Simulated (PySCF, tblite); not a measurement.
# C₃H₁₀B₃N₃: geometry, infrared bands and NMR shifts

What infrared bands and NMR shifts should C₃H₁₀B₃N₃ (`C=CN1BNB(C)NB1`) show?

Computed with tblite 0.8.0 and PySCF 2.14.0, with density-fitted response routines of our own, on a single molecule in the gas phase. Atoms are numbered from 0 throughout.

### 1 The molecule as given

19 atoms, charge 0, multiplicity 1; geometry from: force field or distance geometry start.

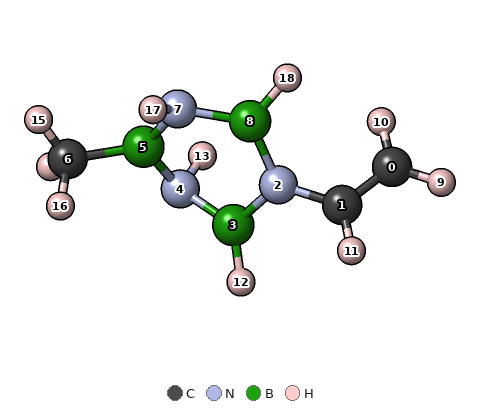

As it starts; carbon dark grey, nitrogen light blue, boron green, hydrogen pink, atoms numbered; sticks join atoms by distance.

### 2 Optimising the geometry with GFN2-xTB

The job: settings as JSON, then the geometry in Å.

```
{"job": {"kind": "relax", "xc": "GFN2-xTB", "basis": "xTB"}, "charge": 0, "multiplicity": 1}
C      3.399300    -0.226300    -0.613500
C      2.448600    -0.825400     0.118500
N      1.121200    -0.378200     0.020000
B     -0.004300    -1.308900    -0.469000
N     -1.200600    -0.657900    -1.118300
B     -1.698400     0.470400    -0.206000
C     -3.221400     0.357400     0.194700
N     -0.755600     1.408400     0.509500
B      0.713400     1.063700     0.363900
H      4.427200    -0.568500    -0.529900
H      3.105700     0.585200    -1.270700
H      2.714500    -1.642400     0.789100
H      0.105600    -2.468100    -0.254600
H     -0.875800    -0.178200    -2.000700
H     -3.794200    -0.000100    -0.696400
H     -3.689200     1.285600     0.531400
H     -3.283600    -0.454900     0.961600
H     -1.060300     1.631200     1.470100
H      1.538100     1.916300     0.208000
```

Launch:

```
OMP_NUM_THREADS=1 python probes_run.py task.json out
```

The driver reads the jobs from task.json and runs them one after another.

Standard output:

```text
step      E/eV     max force
  0    -654.22613    3.064
  1    -654.68309    2.159
  2    -655.06371    2.235
  3    -655.23758    1.536
  4    -655.35649    0.740
  5    -655.40197    0.670
  6    -655.49870    0.609
  7    -655.55929    0.649
  8    -655.63620    0.729
  9    -655.71617    0.878
 10    -655.83749    1.152
 11    -655.96466    1.525
 12    -656.10405    1.983
 13    -656.17327    2.477
 14    -656.37511    1.352
 15    -656.52880    1.081
 16    -656.70696    1.505
 17    -656.84391    1.573
 18    -656.97302    0.848
 19    -657.01894    0.641
 20    -657.05993    0.496
 21    -657.11092    0.547
 22    -657.15382    0.832
 23    -657.17533    1.785
 24    -657.21612    0.346
 25    -657.23000    0.275
 26    -657.24389    0.319
 27    -657.25303    0.238
 28    -657.25959    0.186
 29    -657.26289    0.156
 30    -657.26603    0.129
 31    -657.26974    0.127
 32    -657.27432    0.148
 33    -657.27893    0.156
 34    -657.28330    0.150
 35    -657.28763    0.125
 36    -657.29150    0.120
 37    -657.29448    0.117
 38    -657.29691    0.125
 39    -657.29925    0.121
 40    -657.30178    0.122
 41    -657.30435    0.116
 42    -657.30686    0.103
 43    -657.30951    0.107
 44    -657.31251    0.133
 45    -657.31574    0.131
 46    -657.31907    0.124
 47    -657.32246    0.124
 48    -657.32575    0.120
 49    -657.32865    0.136
 50    -657.33125    0.123
 51    -657.33379    0.109
 52    -657.33627    0.113
 53    -657.33866    0.114
 54    -657.34117    0.134
 55    -657.34437    0.120
 56    -657.34871    0.148
 57    -657.35419    0.156
 58    -657.36026    0.163
 59    -657.36634    0.164
 60    -657.37136    0.279
 61    -657.37569    0.282
 62    -657.38195    0.179
 63    -657.38738    0.188
 64    -657.39116    0.112
 65    -657.39411    0.123
 66    -657.39691    0.135
 67    -657.39995    0.123
 68    -657.40190    0.112
 69    -657.40325    0.101
 70    -657.40436    0.092
 71    -657.40553    0.091
 72    -657.40667    0.095
 73    -657.40753    0.054
 74    -657.40787    0.036
 75    -657.40816    0.042
 76    -657.40851    0.049
 77    -657.40901    0.052
 78    -657.40946    0.043
 79    -657.40981    0.049
 80    -657.41007    0.047
 81    -657.41037    0.041
 82    -657.41081    0.059
 83    -657.41139    0.063
 84    -657.41194    0.062
 85    -657.41233    0.037
 86    -657.41258    0.043
 87    -657.41278    0.039
 88    -657.41297    0.029
 89    -657.41314    0.028
 90    -657.41333    0.033
 91    -657.41355    0.033
 92    -657.41376    0.030
 93    -657.41391    0.028
 94    -657.41402    0.025
 95    -657.41414    0.025
 96    -657.41430    0.028
 97    -657.41449    0.031
 98    -657.41465    0.026
 99    -657.41475    0.021
100    -657.41484    0.023
101    -657.41495    0.033
102    -657.41505    0.033
103    -657.41514    0.026
104    -657.41521    0.025
105    -657.41530    0.024
106    -657.41539    0.032
107    -657.41550    0.034
108    -657.41559    0.020
109    -657.41565    0.020
110    -657.41572    0.024
111    -657.41582    0.036
112    -657.41599    0.047
113    -657.41625    0.042
114    -657.41653    0.034
115    -657.41675    0.036
116    -657.41690    0.031
117    -657.41704    0.035
118    -657.41720    0.028
119    -657.41736    0.022
120    -657.41746    0.016
121    -657.41752    0.016
122    -657.41758    0.014
123    -657.41762    0.015
124    -657.41765    0.013
125    -657.41766    0.009
```

Along the way: (not every step is listed)

```tsv
step	energy from step 0 (eV)	largest force (eV/Å)
0	0.0000	3.0639
1	-0.4570	2.1587
2	-0.8376	2.2347
3	-1.0114	1.5364
4	-1.1304	0.7404
5	-1.1758	0.6702
6	-1.2726	0.6088
7	-1.3332	0.6491
8	-1.4101	0.7294
19	-2.7928	0.6414
30	-3.0399	0.1290
41	-3.0782	0.1163
52	-3.1101	0.1126
63	-3.1612	0.1879
74	-3.1817	0.0365
85	-3.1862	0.0373
96	-3.1882	0.0283
107	-3.1894	0.0336
118	-3.1911	0.0282
120	-3.1913	0.0164
121	-3.1914	0.0164
122	-3.1915	0.0140
123	-3.1915	0.0153
124	-3.1915	0.0133
125	-3.1915	0.0092
```

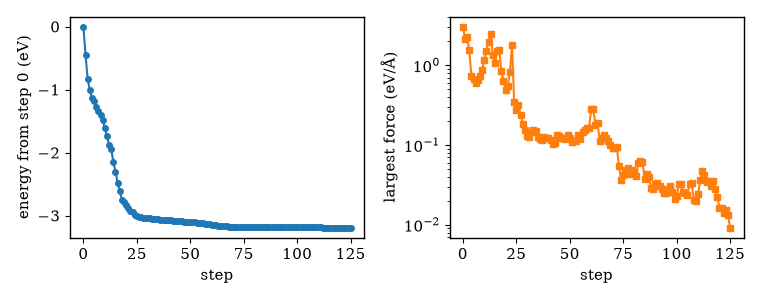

Energy and largest force along the relaxation.

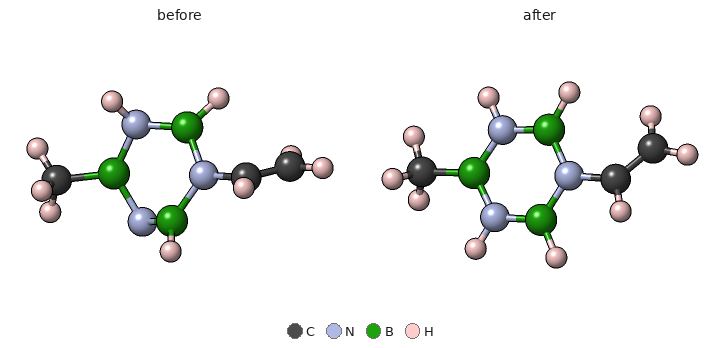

The geometry before (left) and after (right).

Distances of close pairs at the start and the end, largest changes first:

```tsv
bond	before (Å)	after (Å)	change (Å)
N4–B5	1.534	1.421	-0.113
N2–B3	1.540	1.431	-0.109
N2–B8	1.537	1.432	-0.105
N7–B8	1.516	1.414	-0.102
B3–N4	1.509	1.412	-0.097
B5–N7	1.510	1.419	-0.091
N4–H13	1.056	1.009	-0.047
C6–H14	1.118	1.088	-0.030
```

The end geometry stands in the next job.

### 3 Vibrational analysis with GFN2-xTB

The job: settings as JSON, then the geometry in Å.

```
{"job": {"kind": "ir", "xc": "GFN2-xTB", "basis": "xTB"}, "charge": 0, "multiplicity": 1}
C      3.507755     0.074563    -0.365554
C      2.478689    -0.754794    -0.263016
N      1.129053    -0.408524    -0.141344
B      0.148696    -1.361379    -0.564825
N     -1.215487    -1.004016    -0.499397
B     -1.676869     0.248049    -0.011737
C     -3.225326     0.607009     0.047623
N     -0.668031     1.138793     0.437784
B      0.715546     0.849568     0.403292
H      4.509048    -0.306047    -0.457763
H      3.394529     1.143162    -0.357124
H      2.653677    -1.823858    -0.308262
H      0.471699    -2.417128    -0.966685
H     -1.898405    -1.676633    -0.813698
H     -3.725568     0.390302    -0.894325
H     -3.407298     1.653530     0.280817
H     -3.730712     0.016079     0.810302
H     -0.954128     2.026785     0.821394
H      1.483328     1.613791     0.850221
```

Standard output:

```text
mode    cm-1     km/mol
  1     -28.7      0.44
  2      60.9      0.24
  3     104.8      0.60
  4     196.1      0.17
  5     225.4      0.68
  6     256.6      0.43
  7     293.5      0.54
  8     348.9      1.05
  9     371.5      1.19
 10     497.9     16.69
 11     504.6      1.50
 12     519.5      1.87
 13     649.8      0.42
 14     664.7      0.13
 15     710.5      0.62
 16     715.7      1.20
 17     747.0      4.68
 18     801.1      3.49
 19     803.9    254.10
 20     844.6     17.38
 21     868.1      6.17
 22     877.5    147.22
 23     892.1      0.60
 24    1000.8      6.02
 25    1008.6      9.25
 26    1025.8      2.33
 27    1064.7     15.03
 28    1130.1     28.20
 29    1139.7      1.20
 30    1207.6     29.65
 31    1219.9      6.00
 32    1277.5      0.77
 33    1325.0     31.55
 34    1339.3    109.61
 35    1378.1    427.14
 36    1397.0     28.27
 37    1406.0     32.93
 38    1426.5   1060.42
 39    1506.2      0.49
 40    1508.7      0.52
 41    1692.9    115.57
 42    2587.1    208.12
 43    2616.2    143.71
 44    3011.0     45.91
 45    3024.9     43.09
 46    3028.8     52.63
 47    3036.3     35.16
 48    3123.5     13.93
 49    3152.3     47.86
 50    3459.8      2.66
 51    3460.8      0.63
```

The strongest bands and the atoms that carry them (share of the mass-weighted mode):

```tsv
cm⁻¹	km/mol	atoms
804	254.1	H12 26 %, H18 16 %, B3 13 %, H13 13 %
878	147.2	H16 30 %, H14 21 %, B5 19 %, C6 17 %
1339	109.6	B3 21 %, N2 15 %, B5 12 %, H11 10 %
1378	427.1	B5 25 %, N2 21 %, B8 12 %
1426	1060.4	N7 22 %, N4 20 %, B5 16 %, B3 14 %
1693	115.6	C1 52 %, C0 39 %
2587	208.1	H12 91 %
2616	143.7	H18 91 %
```

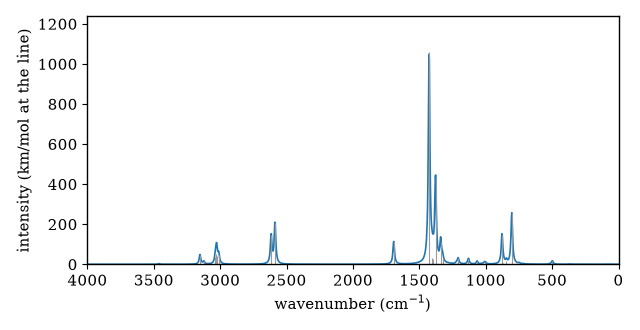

The infrared spectrum from these modes, unscaled. Lines are broadened to a width of 14 cm⁻¹ (Lorentzian).

### 4 NMR shieldings: PBE0/pcSseg-1

Same as in step 3 but for these lines:

```diff
@@ -1,2 +1,2 @@
-{"job": {"kind": "ir", "xc": "GFN2-xTB", "basis": "xTB"}, "charge": 0, "multiplicity": 1}
+{"job": {"kind": "nmr", "xc": "PBE0", "basis": "pcSseg-1"}, "charge": 0, "multiplicity": 1}
 C      3.507755     0.074563    -0.365554
```

With the program's defaults for keys left out, this is: GIAO PBE0/pcSseg-1 NMR shielding, non-relativistic, gas phase.

Standard output:

```text
coarse grid: 15904 points
cycle   1  E = -358.7696000000  dE =  1.293e+00  |g| = 5.930e-01  |ddm| = 3.834e+00
cycle   2  E = -358.7447847336  dE =  2.482e-02  |g| = 6.991e-01  |ddm| = 9.499e-01
cycle   3  E = -358.8543628420  dE = -1.096e-01  |g| = 8.640e-02  |ddm| = 5.245e-01
cycle   4  E = -358.8558784254  dE = -1.516e-03  |g| = 3.725e-02  |ddm| = 9.074e-02
cycle   5  E = -358.8561726134  dE = -2.942e-04  |g| = 1.448e-02  |ddm| = 3.340e-02
cycle   6  E = -358.8562166080  dE = -4.399e-05  |g| = 2.736e-03  |ddm| = 1.023e-02
cycle   7  E = -358.8562182516  dE = -1.644e-06  |g| = 8.964e-04  |ddm| = 2.881e-03
final grid: 153944 points
cycle   8  E = -358.8977266386  dE = -5.347e-05  |g| = 9.796e-03  |ddm| = 3.272e-02
cycle   9  E = -358.8977190466  dE =  7.592e-06  |g| = 1.169e-02  |ddm| = 1.561e-02
cycle  10  E = -358.8977492428  dE = -3.020e-05  |g| = 1.061e-03  |ddm| = 8.049e-03
cycle  11  E = -358.8977494840  dE = -2.412e-07  |g| = 2.718e-04  |ddm| = 8.202e-04
cycle  12  E = -358.8977494986  dE = -1.455e-08  |g| = 1.064e-04  |ddm| = 2.770e-04
cycle  13  E = -358.8977495014  dE = -2.801e-09  |g| = 3.722e-05  |ddm| = 1.172e-04
cycle  14  E = -358.8977495017  dE = -3.225e-10  |g| = 1.044e-05  |ddm| = 3.227e-05
converged SCF energy = -358.8977495017

GIAO shielding tensors (ppm)
atom      isotropic    diamagn.    paramagn.     s11        s22        s33       span
  0 C       83.490     254.699    -171.209    -15.967     99.617    166.819    182.786
  1 C       35.644     246.257    -210.612    -78.655     61.924    123.664    202.320
  2 N       89.820     330.846    -241.026    -35.037     65.276    239.222    274.259
  3 B       71.372     198.289    -126.917     46.411     60.881    106.825     60.414
  4 N      123.043     326.823    -203.780    -15.457    157.623    226.962    242.420
  5 B       68.851     194.440    -125.588     38.864     55.538    112.153     73.288
  6 C      184.946     252.945     -67.999    175.534    182.170    197.132     21.598
  7 N      119.653     327.506    -207.853    -19.839    157.299    221.499    241.338
  8 B       73.463     199.580    -126.117     45.835     61.021    113.532     67.697
  9 H       27.015      26.873       0.142     25.232     25.702     30.110      4.878
 10 H       26.496      32.475      -5.979     23.892     24.945     30.651      6.758
 11 H       24.752      28.833      -4.080     21.777     23.966     28.514      6.737
 12 H       26.938      32.099      -5.161     24.122     27.750     28.942      4.820
 13 H       26.083      32.577      -6.495     21.212     27.573     29.463      8.251
 14 H       31.264      29.740       1.525     26.864     29.477     37.452     10.588
 15 H       31.548      30.373       1.175     26.743     30.119     37.783     11.040
 16 H       31.125      29.597       1.529     27.264     28.716     37.396     10.132
 17 H       25.874      33.554      -7.680     20.909     27.425     29.288      8.379
 18 H       26.506      33.635      -7.129     23.229     26.799     29.490      6.261
```

Wall time 32 s (1 thread of Arm Neoverse V1, shared host); peak memory 0.92 GiB.

The references, computed at this level on geometries of the same kind, shield at (ppm): 1H TMS 31.72, 13C TMS 186.9, 15N NH3 267.7, 11B BF3·OEt2 100.1. Their shielding less the atom's gives the shift. The references are single molecules in the gas phase, so shifts against H2O, NH3, PH3, H3PO4 or CFCl3 are not on the usual liquid scales and can be off by tens of ppm. Atoms listed in one row are averaged.

```tsv
atoms	environment	σ (ppm)	δ (ppm)	δ scaled to CDCl3
C1	alkene carbon bearing nitrogen	35.6	151.3	145.7
C0	β carbon of an enol-ether or enamine type C=C	83.5	103.4	99.0
C6	methyl carbon bonded to B	184.9	2.0	0.0
H11	hydrogen on an alkene carbon bearing nitrogen	24.75	6.96	6.67
H13, H17	hydrogen on a nitrogen bonded to 2 B, in a 6-membered ring	25.98	5.74	–
H10	hydrogen on a β carbon of an enol-ether or enamine type C=C	26.50	5.22	5.03
H12, H18	hydrogen on a boron bonded to 2 N, in a 6-membered ring	26.72	5.00	–
H9	hydrogen on a β carbon of an enol-ether or enamine type C=C	27.01	4.70	4.54
H14, H15, H16	hydrogen on a methyl carbon bonded to B	31.31	0.40	0.49
N2	enamine nitrogen	89.8	177.9	–
N4, N7	nitrogen bonded to 2 B, H, in a 6-membered ring	121.3	146.4	–
B5	boron bonded to C, 2 N, in a 6-membered ring	68.9	31.2	–
B3, B8	boron bonded to 2 N, H, in a 6-membered ring	72.4	27.7	–
```

The scaled column applies a straight-line fit of computed shieldings to shifts measured in CDCl3 (root-mean-square error 0.16 ppm for H, 1.9 ppm for C).

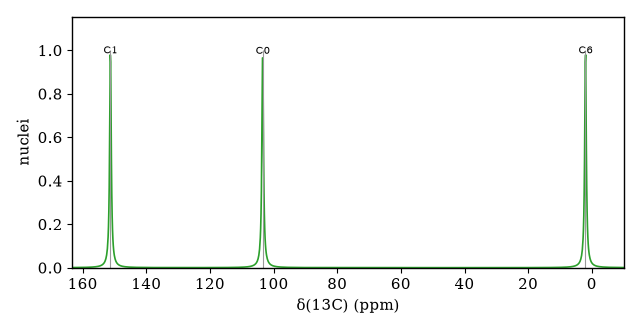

13C lines at the computed shifts, without couplings. Lines are broadened to a width of 0.60 ppm (Lorentzian).

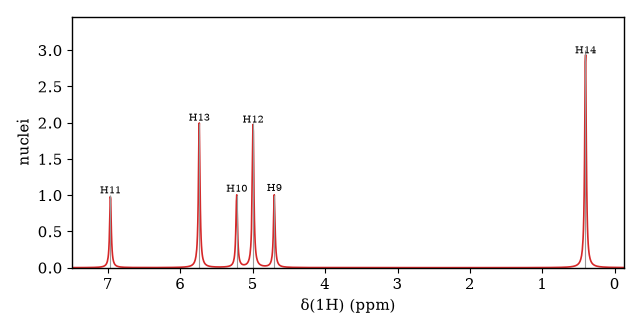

1H lines at the computed shifts, without couplings. Lines are broadened to a width of 0.03 ppm (Lorentzian).

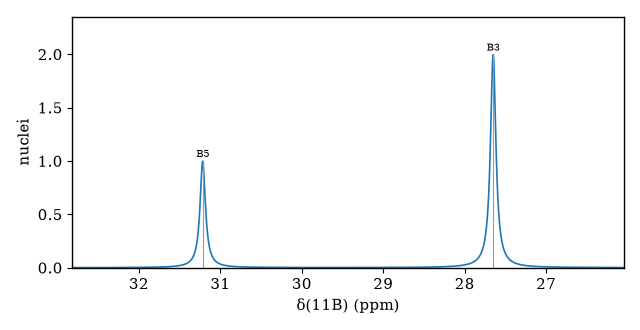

11B lines at the computed shifts, without couplings. Lines are broadened to a width of 0.08 ppm (Lorentzian).

The run also stored atomic charges by several schemes (e):

```tsv
atoms	Mulliken	IAO	Hirshfeld	ESP fit
C0	-0.20	-0.37	-0.13	-0.51
C1	0.05	-0.02	0.01	-0.12
N2	-0.63	-0.29	-0.15	-0.11
B3, B8	0.37	0.19	0.16	0.39
N4, N7	-0.52	-0.45	-0.22	-0.83
B5	0.45	0.34	0.21	0.84
C6	-0.53	-0.58	-0.20	-0.78
```

Mulliken charges:

C0 -0.20; C1 0.05; N2 -0.63; B3 0.37; N4 -0.52; B5 0.45; C6 -0.53; N7 -0.52; B8 0.38; H9 0.11; H10 0.12; H11 0.11; H12 -0.01; H13 0.21; H14 0.13; H15 0.12; H16 0.14; H17 0.21; H18 0.01

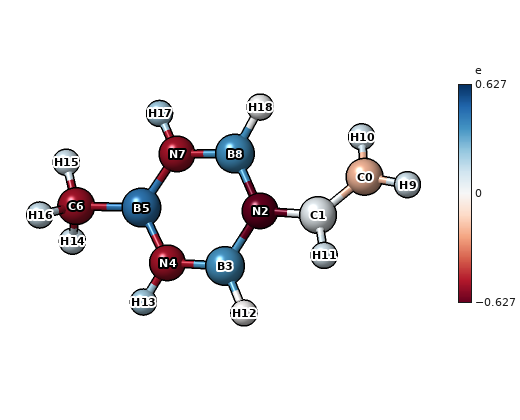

Mulliken charges, as colours on the atoms.

Mayer bond orders: C0–C1 1.96, C1–N2 1.00, N2–B3 1.08, B3–N4 1.19, N4–B5 1.14, B5–C6 1.02, B5–N7 1.15, N7–B8 1.18, B8–N2 1.07.

Ring of atoms N2, B3, N4, B5, N7, B8: NICS(0) -2.6, NICS(1) -3.4, NICS(1)zz -4.7 ppm (means of both faces).

### 5 Results

| quantity | value |
| --- | --- |
| strongest single infrared mode (GFN2-xTB) | 1426 cm⁻¹, 1060 km/mol |
| zero-point energy (GFN2-xTB) | 93.7 kcal/mol |
| 13C shifts against TMS (PBE0/pcSseg-1) | 151.3, 103.4, 2.0 ppm |
| 1H shifts against TMS (PBE0/pcSseg-1, means over atoms taken as alike) | 6.96, 5.74, 5.22, 5.00, 4.70, 0.40 ppm |
| 15N shifts against NH3 (PBE0/pcSseg-1, means over atoms taken as alike) | 177.9, 146.4 ppm |
| 11B shifts against BF3·OEt2 (PBE0/pcSseg-1, means over atoms taken as alike) | 31.2, 27.7 ppm |

What this shows: Over 125 steps the energy fell by 3.192 eV; of the close pairs, N4–B5 changed most, 1.534 to 1.421 Å. The lowest mode is imaginary (29i cm⁻¹), so the xTB geometry is not a minimum. The strongest single mode, at 1426 cm⁻¹, is spread over several atoms, N7, N4, B5, B3 among them. GFN2-xTB is a fitted tight-binding method: band positions and strengths are rough. Its intensities can rank the bands wrongly. The most deshielded carbon is C1 (alkene carbon bearing nitrogen), at 151.3 ppm: an sp2 carbon further deshielded by the attached heteroatom. H11 (hydrogen on an alkene carbon bearing nitrogen) lies farthest downfield among hydrogen, at 6.96 ppm; olefinic region. At PBE0/pcSseg-1: Shielding is most anisotropic at N2 (span 274 ppm, paramagnetic term -241 ppm).
